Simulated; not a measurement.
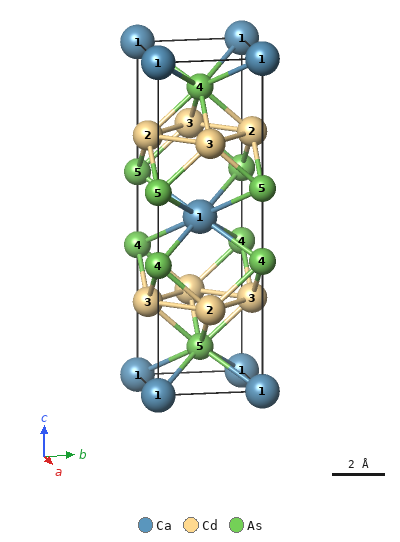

Fig. 1: The starting structure (ball-and-stick view of the cell 2 times as large as that of the calculation, set on its symmetry axes, seen slightly off an axis; atoms are numbered from 1 in the order of the input).

**Run report: CaCd2As2, geometry relaxation (part 1 of 2)**

System: CaCd2As2 (I4/mmm, 5 atoms in the cell).
Method: DFT, PBE, plane waves, PAW, no spin polarisation.

The structure was made by swapping elements on the sites of another compound; it need not be a known phase. Figures and captions count atoms from 1; the log counts them from 0 in places.

## What the program printed
```
basis.fft_grid_basis auto: the FFT boxes are laid along the combinations [[1, 0, 1], [0, 1, 1], [0, 0, 1]] of the cell's own vectors, 4.162, 4.162 and 7.272 Å long. The dense box has 30×30×50 points. Along the cell's own vectors, as sized, it would have 50×50×50, 2.78 times as many. Of the 16 symmetry operations that the crystal satisfies within crystal.symmetry.tolerance (time reversal apart; of a slab, those that keep its plane) the dense box along the cell's own vectors carries 16, and the one as laid loses 12 of those. basis.fft_grid_basis: typed keeps the cell's own vectors: state it where this run's energies or levels are differenced outside the engine with another run's, or held beside a run that keeps those vectors.
Engine: dft, x86_64-unknown-linux-gnu
Pseudopotentials: kind: paw
Pseudopotential: Ca, paw, valence charge 10, recommended cutoff 420 eV (normal), Ca.paw
Pseudopotential: Cd, paw, valence charge 20, recommended cutoff 420 eV (normal), Cd.paw
Pseudopotential: As, paw, valence charge 15, recommended cutoff 420 eV (normal), As.paw
Functional definition: PBE
  parameter kappa = 0.804
  parameter beta = 0.06672455060314922
  exchange = pbe_x(kappa = kappa, mu = beta*pi^2/3)
  correlation = pbe_c(beta = beta)
Crystal: 5 atoms, lattice volume = 115.213 Å³
Basis set: ecut = 420 eV, 2243 PW (Γ), FFT grids on a1+a3, a2+a3, a3, exchange–correlation on 60×60×100 points (8 copies of the dense FFT grid, shifted against one another)
Bands: 48, of which v1, the nominal top of the filled ones, is band 40 counted from 1 (39 counted from 0)
Symmetry: 16 space group operations
Space group: I4/mmm (ITA 139), of the structure as read, at distance tolerance 4.9e-5 Å
k-points: 163 of 1728
Non-local potential: Ca, projectors of the file, l = 0: 3, l = 1: 2, l = 2: 2
Non-local potential: Cd, projectors of the file, l = 0: 3, l = 1: 2, l = 2: 2, l = 3: 1
Non-local potential: As, projectors of the file, l = 0: 2, l = 1: 2, l = 2: 3, l = 3: 1
PAW form: soft (Blöchl's): semilocal exchange-correlation on the pseudo side does not see the compensation charge
PAW one-centre angular grid: Ca, 110 points (default); XC on 64 Gauss nodes
PAW one-centre angular grid: Cd, 590 points (default); XC on 64 Gauss nodes
PAW one-centre angular grid: As, 590 points (default); XC on 64 Gauss nodes
Initial density: superposition of atomic densities (neutral atoms: chi_scale 0, normalization atom), corrected by the library's trained network
Initial wavefunctions: pseudopotential atomic-orbital guess
Functional: x = pbe(κ = 0.804, μ = 0.2195149727645171), c = pbe(β = 0.06672455060314922)
SCF iter   1: F=—  HF=-28040.067294 eV  |F-HF|=—  |Δ(HF+E_count)|=         —  Δρ=3.20e-3  dr2=5.90e-2  ethr=1.77e-3  ⟨swp⟩=7.5  Hψ=30615  notcnv=0
preconditioner: resta → none: no Penn estimate of ε∞ (the spectrum reads as a metal's), so the residual is mixed unfiltered; type scf.mixing.eps_inf to filter at a value of your own  [metal: Δε(μ)=0.073 eV  Ē_g=10.100 eV  σ=0.100 eV  W_gap=0.37  ℏωp=20.8 eV]
SCF iter   2: F=—  HF=-28040.075933 eV  |F-HF|=—  |Δ(HF+E_count)|=   8.64e-3  Δρ=3.46e-3  dr2=8.74e-2  ethr=7.37e-5  ⟨swp⟩=3.0  Hψ=15144  notcnv=0  defer=457
SCF iter   3: F=—  HF=-28040.057749 eV  |F-HF|=—  |Δ(HF+E_count)|=   1.82e-2  Δρ=6.44e-4  dr2=4.27e-4  ethr=7.37e-5  ⟨swp⟩=2.0  Hψ=9188  notcnv=0  defer=456
SCF iter   4: F=—  HF=-28040.057872 eV  |F-HF|=—  |Δ(HF+E_count)|=   1.23e-4  Δρ=2.70e-4  dr2=8.72e-5  ethr=5.33e-7  ⟨swp⟩=2.0  Hψ=11456  notcnv=0  defer=218
SCF iter   5: F=—  HF=-28040.057869 eV  |F-HF|=—  |Δ(HF+E_count)|=   3.09e-6  Δρ=8.95e-5  dr2=8.70e-6  ethr=1.09e-7  ⟨swp⟩=3.0  Hψ=14141  notcnv=0  defer=187
SCF iter   6: F=—  HF=-28040.057872 eV  |F-HF|=—  |Δ(HF+E_count)|=   2.89e-6  Δρ=1.36e-5  dr2=3.48e-7  ethr=1.09e-8  ⟨swp⟩=2.0  Hψ=10236  notcnv=0  defer=187
SCF iter   7: F=-28040.057872 eV  HF=-28040.057872 eV  |F-HF|=1.71e-8  |Δ(HF+E_count)|=   2.32e-8  Δρ=4.41e-6  dr2=3.23e-8  ethr=1.25e-10  ⟨swp⟩=8.3  Hψ=31090  notcnv=0
SCF 1 converged in 7 iterations: F = -28040.057872 eV  dr2 = 3.23e-8
  greatest PAW one-centre occupation: 1.000 electrons in one spin orbital (limit 2), on the Cd atom at site 2 (counted from 0), in its partial waves of l = 0
relax step   1: F+E_penalty+E_count = -28040.05787171 eV  Δ(F+E_penalty+E_count) = +0.000e0 eV  max|allowed force component| = 1.315e-1 eV/Å  Δτ_max = 0.0000 Å  P = +3.150 GPa  Ω = 115.213 Å³  (7 SCF iters, dr2 threshold 1.00e-7 eV, accepted)
Crystal: 5 atoms, lattice volume = 123.844 Å³
Basis set: ecut = 420 eV, 2399 PW (Γ), FFT grids on a1+a3, a2+a3, a3, exchange–correlation on 60×60×100 points (8 copies of the dense FFT grid, shifted against one another)
Initial density: handed on by an earlier stage of this run
Initial wavefunctions: those handed on with the density
iter 1 solved again at ethr=9.72e-5 eV; its pass at ethr=3.10e-3 eV (dr2=7.77e-2 eV) is discarded
SCF iter   1: F=—  HF=-28040.122130 eV  |F-HF|=—  |Δ(HF+E_count)|=         —  Δρ=3.48e-3  dr2=7.94e-2  ethr=9.72e-5  ⟨swp⟩=1.2  Hψ=33673  notcnv=0
preconditioner: resta → none: no Penn estimate of ε∞ (the spectrum reads as a metal's), so the residual is mixed unfiltered; type scf.mixing.eps_inf to filter at a value of your own  [metal: Δε(μ)=0.062 eV  Ē_g=9.877 eV  σ=0.100 eV  W_gap=0.33  ℏωp=20.0 eV]
SCF iter   2: F=—  HF=-28040.123218 eV  |F-HF|=—  |Δ(HF+E_count)|=   1.09e-3  Δρ=3.61e-3  dr2=9.82e-2  ethr=9.72e-5  ⟨swp⟩=3.1  Hψ=13180  notcnv=0  defer=4
SCF iter   3: F=—  HF=-28040.102819 eV  |F-HF|=—  |Δ(HF+E_count)|=   2.04e-2  Δρ=8.12e-4  dr2=6.47e-4  ethr=9.72e-5  ⟨swp⟩=2.0  Hψ=10129  notcnv=0  defer=265
SCF iter   4: F=—  HF=-28040.102874 eV  |F-HF|=—  |Δ(HF+E_count)|=   5.49e-5  Δρ=3.78e-4  dr2=1.34e-4  ethr=8.09e-7  ⟨swp⟩=2.3  Hψ=12195  notcnv=0  defer=269
SCF iter   5: F=—  HF=-28040.102918 eV  |F-HF|=—  |Δ(HF+E_count)|=   4.40e-5  Δρ=7.37e-5  dr2=6.54e-6  ethr=1.68e-7  ⟨swp⟩=2.0  Hψ=12664  notcnv=0  defer=269
SCF iter   6: F=-28040.102919 eV  HF=-28040.102919 eV  |F-HF|=2.46e-8  |Δ(HF+E_count)|=   1.62e-6  Δρ=2.24e-5  dr2=4.15e-7  ethr=6.25e-10  ⟨swp⟩=7.3  Hψ=39861  notcnv=0
SCF 2 converged in 6 iterations: F = -28040.102919 eV  dr2 = 4.15e-7
relax step   2: F+E_penalty+E_count = -28040.10291936 eV  Δ(F+E_penalty+E_count) = -4.505e-2 eV  max|allowed force component| = 1.579e-1 eV/Å  Δτ_max = 0.0022 Å  P = -1.111 GPa  Ω = 123.844 Å³  energy of the carried Pulay correction = -1.970e-3 eV  (6 SCF iters, dr2 threshold 5.00e-7 eV, accepted)
Crystal: 5 atoms, lattice volume = 121.697 Å³
Basis set: ecut = 420 eV, 2375 PW (Γ), FFT grids on a1+a3, a2+a3, a3, exchange–correlation on 60×60×100 points (8 copies of the dense FFT grid, shifted against one another)
iter 1 solved again at ethr=7.44e-6 eV; its pass at ethr=3.10e-3 eV (dr2=5.95e-3 eV) is discarded
SCF iter   1: F=—  HF=-28040.115539 eV  |F-HF|=—  |Δ(HF+E_count)|=         —  Δρ=1.14e-3  dr2=5.91e-3  ethr=7.44e-6  ⟨swp⟩=2.0  Hψ=32535  notcnv=0
preconditioner: resta → none: no Penn estimate of ε∞ (the spectrum reads as a metal's), so the residual is mixed unfiltered; type scf.mixing.eps_inf to filter at a value of your own  [metal: Δε(μ)=0.054 eV  Ē_g=9.718 eV  σ=0.100 eV  W_gap=0.29  ℏωp=20.2 eV]
SCF iter   2: F=—  HF=-28040.116066 eV  |F-HF|=—  |Δ(HF+E_count)|=   5.27e-4  Δρ=1.07e-3  dr2=8.55e-3  ethr=7.39e-6  ⟨swp⟩=2.0  Hψ=11019  notcnv=0
SCF iter   3: F=—  HF=-28040.114319 eV  |F-HF|=—  |Δ(HF+E_count)|=   1.75e-3  Δρ=3.50e-4  dr2=2.08e-4  ethr=7.39e-6  ⟨swp⟩=2.0  Hψ=8748  notcnv=0
SCF iter   4: F=—  HF=-28040.114319 eV  |F-HF|=—  |Δ(HF+E_count)|=   3.86e-8  Δρ=8.18e-5  dr2=1.43e-5  ethr=2.60e-7  ⟨swp⟩=2.0  Hψ=8832  notcnv=0
SCF iter   5: F=-28040.114315 eV  HF=-28040.114315 eV  |F-HF|=5.80e-8  |Δ(HF+E_count)|=   4.27e-6  Δρ=2.09e-5  dr2=2.47e-7  ethr=6.25e-10  ⟨swp⟩=4.3  Hψ=39090  notcnv=0
SCF 3 converged in 5 iterations: F = -28040.114315 eV  dr2 = 2.47e-7
relax step   3: F+E_penalty+E_count = -28040.11431526 eV  Δ(F+E_penalty+E_count) = -1.140e-2 eV  max|allowed force component| = 4.603e-2 eV/Å  Δτ_max = 0.0122 Å  P = -0.094 GPa  Ω = 121.697 Å³  energy of the carried Pulay correction = -1.494e-3 eV  (5 SCF iters, dr2 threshold 5.00e-7 eV, accepted)
iter 1 solved again at ethr=7.64e-7 eV; its pass at ethr=3.10e-3 eV (dr2=6.11e-4 eV) is discarded
SCF iter   1: F=—  HF=-28040.114963 eV  |F-HF|=—  |Δ(HF+E_count)|=         —  Δρ=6.25e-4  dr2=5.89e-4  ethr=7.64e-7  ⟨swp⟩=2.0  Hψ=29139  notcnv=0
preconditioner: resta → none: no Penn estimate of ε∞ (the spectrum reads as a metal's), so the residual is mixed unfiltered; type scf.mixing.eps_inf to filter at a value of your own  [metal: Δε(μ)=0.062 eV  Ē_g=9.763 eV  σ=0.100 eV  W_gap=0.34  ℏωp=20.2 eV]
SCF iter   2: F=—  HF=-28040.114877 eV  |F-HF|=—  |Δ(HF+E_count)|=   8.65e-5  Δρ=2.71e-4  dr2=3.01e-4  ethr=7.37e-7  ⟨swp⟩=2.0  Hψ=12887  notcnv=0
SCF iter   3: F=—  HF=-28040.114822 eV  |F-HF|=—  |Δ(HF+E_count)|=   5.46e-5  Δρ=1.69e-4  dr2=4.83e-5  ethr=3.76e-7  ⟨swp⟩=2.0  Hψ=8806  notcnv=0
SCF iter   4: F=—  HF=-28040.114809 eV  |F-HF|=—  |Δ(HF+E_count)|=   1.28e-5  Δρ=8.03e-5  dr2=3.37e-6  ethr=6.04e-8  ⟨swp⟩=2.0  Hψ=8749  notcnv=0
SCF iter   5: F=—  HF=-28040.114810 eV  |F-HF|=—  |Δ(HF+E_count)|=   7.24e-7  Δρ=2.83e-5  dr2=2.71e-7  ethr=4.21e-9  ⟨swp⟩=2.0  Hψ=12879  notcnv=0
SCF iter   6: F=-28040.114810 eV  HF=-28040.114810 eV  |F-HF|=4.89e-9  |Δ(HF+E_count)|=   2.43e-7  Δρ=5.67e-6  dr2=1.25e-8  ethr=1.66e-10  ⟨swp⟩=4.9  Hψ=30391  notcnv=0
SCF 4 converged in 6 iterations: F = -28040.114810 eV  dr2 = 1.25e-8
relax step   4: F+E_penalty+E_count = -28040.11481033 eV  Δ(F+E_penalty+E_count) = -4.951e-4 eV  max|allowed force component| = 2.177e-3 eV/Å  Δτ_max = 0.0100 Å  P = +0.011 GPa  Ω = 121.697 Å³  energy of the carried Pulay correction = -1.494e-3 eV  (6 SCF iters, dr2 threshold 1.32e-7 eV, accepted)
Crystal: 5 atoms, lattice volume = 121.715 Å³
iter 1 solved again at ethr=1.44e-8 eV; its pass at ethr=3.10e-3 eV (dr2=1.15e-5 eV) is discarded
SCF iter   1: F=—  HF=-28040.114844 eV  |F-HF|=—  |Δ(HF+E_count)|=         —  Δρ=6.32e-5  dr2=5.81e-6  ethr=1.44e-8  ⟨swp⟩=3.1  Hψ=36101  notcnv=0
preconditioner: resta → none: no Penn estimate of ε∞ (the spectrum reads as a metal's), so the residual is mixed unfiltered; type scf.mixing.eps_inf to filter at a value of your own  [metal: Δε(μ)=0.061 eV  Ē_g=9.762 eV  σ=0.100 eV  W_gap=0.33  ℏωp=20.2 eV]
SCF iter   2: F=—  HF=-28040.114843 eV  |F-HF|=—  |Δ(HF+E_count)|=   8.89e-7  Δρ=3.53e-5  dr2=4.36e-6  ethr=7.26e-9  ⟨swp⟩=2.8  Hψ=12434  notcnv=0
SCF iter   3: F=—  HF=-28040.114843 eV  |F-HF|=—  |Δ(HF+E_count)|=   6.41e-7  Δρ=2.31e-5  dr2=7.92e-7  ethr=5.45e-9  ⟨swp⟩=2.0  Hψ=8791  notcnv=0
SCF iter   4: F=—  HF=-28040.114843 eV  |F-HF|=—  |Δ(HF+E_count)|=   1.10e-8  Δρ=8.81e-6  dr2=8.54e-8  ethr=9.90e-10  ⟨swp⟩=2.0  Hψ=8601  notcnv=0
SCF iter   5: F=-28040.114843 eV  HF=-28040.114843 eV  |F-HF|=1.70e-9  |Δ(HF+E_count)|=   6.53e-9  Δρ=2.10e-6  dr2=2.68e-9  ethr=1.88e-11  ⟨swp⟩=3.0  Hψ=32465  notcnv=0
SCF 5 converged in 5 iterations: F = -28040.114843 eV  dr2 = 2.68e-9
relax step   5: F+E_penalty+E_count = -28040.11484258 eV  Δ(F+E_penalty+E_count) = -3.225e-5 eV  max|allowed force component| = 3.244e-4 eV/Å  Δτ_max = 0.0005 Å  P = +0.002 GPa  Ω = 121.715 Å³  energy of the carried Pulay correction = -1.498e-3 eV  (5 SCF iters, dr2 threshold 1.50e-8 eV, accepted)
Initial wavefunctions: pseudopotential atomic-orbital guess (no wavefunctions were taken with the density)
iter 1 solved again at ethr=1.34e-6 eV; its pass at ethr=3.10e-3 eV (dr2=1.07e-3 eV) is discarded
SCF iter   1: F=—  HF=-28040.116262 eV  |F-HF|=—  |Δ(HF+E_count)|=         —  Δρ=1.06e-4  dr2=2.26e-6  ethr=1.34e-6  ⟨swp⟩=2.4  Hψ=44776  notcnv=0
eigensolver tolerance schedule: the retry pair's looser diagonalisation over-reported the residual by 472.28 of it (diagonalisation noise at 0.26 of the residual, at the tolerance the schedule requests for it); recorded, not acted on — ethr = c·dr2/N_el stays at c = 1.0e-1
SCF iter   2: F=—  HF=-28040.116271 eV  |F-HF|=—  |Δ(HF+E_count)|=   9.46e-6  Δρ=4.79e-5  dr2=6.66e-7  ethr=2.82e-9  ⟨swp⟩=2.0  Hψ=14312  notcnv=0
SCF iter   3: F=—  HF=-28040.116273 eV  |F-HF|=—  |Δ(HF+E_count)|=   2.17e-6  Δρ=1.88e-5  dr2=3.30e-7  ethr=8.32e-10  ⟨swp⟩=2.0  Hψ=10756  notcnv=0
SCF iter   4: F=—  HF=-28040.116274 eV  |F-HF|=—  |Δ(HF+E_count)|=   1.64e-7  Δρ=6.32e-6  dr2=1.82e-7  ethr=4.13e-10  ⟨swp⟩=2.1  Hψ=12497  notcnv=0
SCF iter   5: F=—  HF=-28040.116274 eV  |F-HF|=—  |Δ(HF+E_count)|=   1.53e-8  Δρ=2.61e-6  dr2=4.51e-9  ethr=2.28e-10  ⟨swp⟩=2.0  Hψ=8709  notcnv=0
SCF iter   6: F=—  HF=-28040.116274 eV  |F-HF|=—  |Δ(HF+E_count)|=   6.97e-9  Δρ=6.01e-7  dr2=2.06e-10  ethr=5.64e-12  ⟨swp⟩=2.6  Hψ=12142  notcnv=0
SCF iter   7: F=-28040.116274 eV  HF=-28040.116274 eV  |F-HF|=7.28e-12  |Δ(HF+E_count)|=  3.38e-10  Δρ=1.08e-7  dr2=1.39e-11  ethr=1.00e-12  ⟨swp⟩=4.0  Hψ=25384  notcnv=0
SCF 6 converged in 7 iterations: F = -28040.116274 eV  dr2 = 1.39e-11
relax step   6: F+E_penalty+E_count = -28040.11627360 eV  Δ(F+E_penalty+E_count) = -1.431e-3 eV  max|allowed force component| = 4.995e-4 eV/Å  Δτ_max = 0.0000 Å  P = -0.002 GPa  Ω = 121.715 Å³  stress off target by 1.01e-2 GPa  SCF on the basis re-selected at this cell (its energy is not comparable with the rows above)  (7 SCF iters)
```

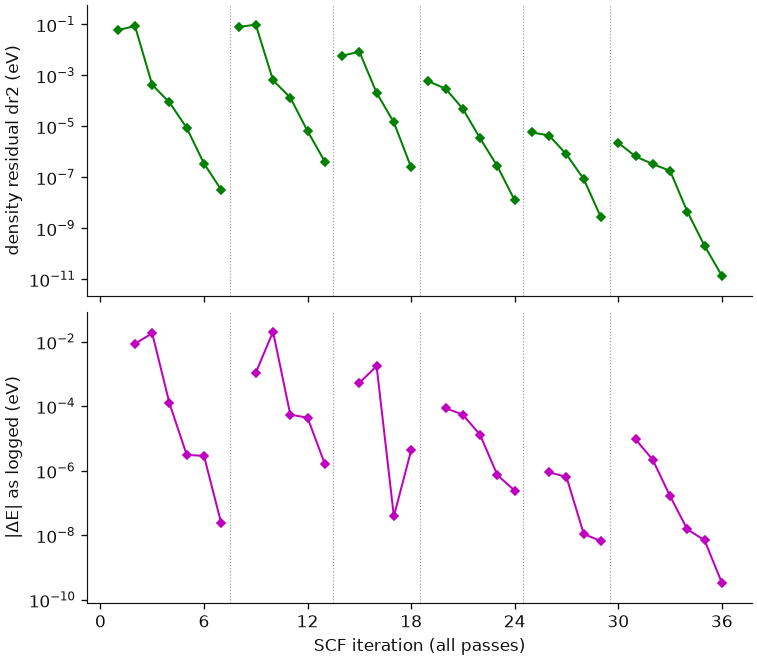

Fig. 2: Convergence of the self-consistent field: density residual dr2 and size of the energy change against the SCF iteration. The dotted lines part the SCF passes of the relaxation: geometry steps, rejected trials and re-solves on a re-selected basis. The 6 passes take 5 to 7 iterations each, 36 in all.

Run time: the run behind this (5 atoms in its input) took 2.1 min of wall time on one thread of Intel Xeon 6975P-C (Granite Rapids), with a peak memory of 0.88 GiB. Command: `dft run input.yaml --threads 1 --pin off --max-ram 2560MiB --backend cpu --events-out ev --progress --plain --runs-dir out`. The host was shared, and the program was a development build.
